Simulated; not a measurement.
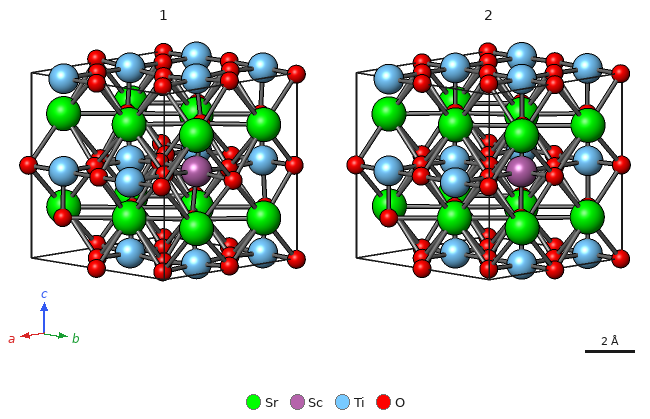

Two geometries of a defect cell of composition Sr₈ScTi₇O₂₄ (cell charge +1), drawn at one scale. One is the start of a relaxation, the other its converged end. The picture is a ball-and-stick view of the cell of the calculation (origin shifted), seen from a free direction.

Computed with an electronic-structure code, DFT, PBEsol, PAW, plane waves. (plane-wave cutoff 420 eV; k-point mesh 1 × 1 × 1; mesh shifted by (0.25, 0.25, 0.25); collinear spin; atoms relaxed in a fixed cell; force threshold 0.03 eV/Å; at most 80 steps)

Which geometry has the lower energy?

Structure 1 is the relaxed one. The atoms of the start lie slightly off their symmetric places, so part of the fall in energy undoes that. Over 5 geometry steps the energy falls by 0.978 eV per cell of the calculation. Largest force component: 3.3 eV/Å at the start, 0.0098 eV/Å at the end. The atom that moves furthest is an O atom (0.24 Å roughly along [2 −1 2]). By element the largest moves are O 0.24 Å, Sr 0.07 Å, Ti 0.06 Å, Sc 0.02 Å. The cell doesn't change. Among the contacts that change: O–Sr 2.719 → 2.992 Å, O–Sr 2.753 → 2.977 Å, O–Sr 2.771 → 2.963 Å, O–Sr 2.694 → 2.865 Å. Among the angles between lasting bonds that change: Sc–O–Ti 178.6° → 167.9°, Sc–O–Ti 178.8° → 168.6°, Sc–O–Ti 177.3° → 167.7°.

Limits of the set-up: the periodic images lie only 7.8 Å apart, so the values are limited by the cell's size; the cell is charged, on a uniform background, and energies carry no finite-size correction.

Cost: the PBEsol relaxation behind this (40 atoms in its input) took 8.5 s on one NVIDIA GB200 GPU, with 8 threads of Arm Neoverse V2. Launch command: `dft run in.yaml --threads 8 --pin off --max-ram 118750MiB --runs-dir r --events-out ev --progress --plain --backend cuda --devices 0, --max-vram 170GiB`. The host was shared with other jobs. The program was a development build.
